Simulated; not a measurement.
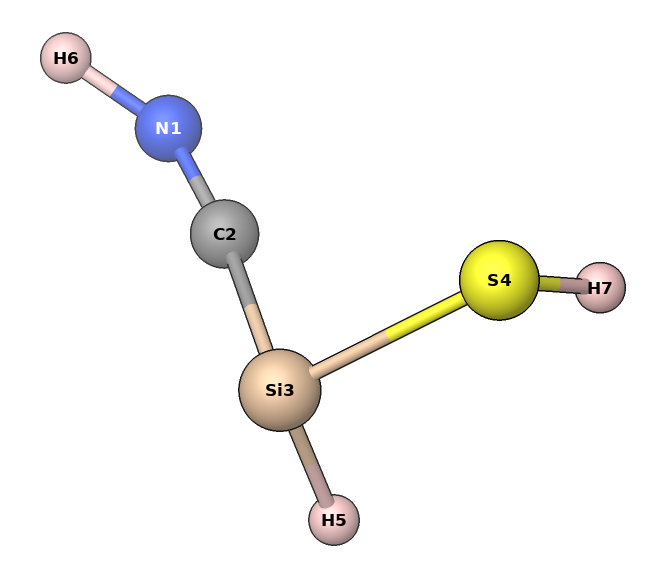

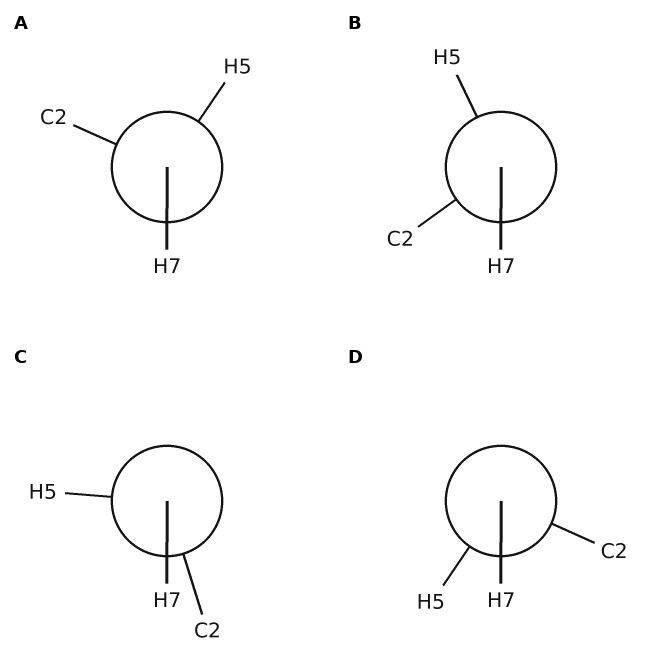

Atoms fade into the background with distance from the viewer. Bonds that would overlap in a projection are set slightly apart. The computed structure is the end point of a PBE0-D4/def2-TZVP optimisation. No frequency run is at hand to confirm it as a minimum.

> Which Newman projection shows the view along S4–Si3, with S4 in front?

D. The torsion angle H7–S4–Si3–C2 is −66°, synclinal (gauche).

The PBE0-D4/def2-TZVP run behind this (7 atoms in its input) took 39 s of wall time on 2 threads of Intel Xeon Platinum 8488C. The host was shared, and the program was a development build.
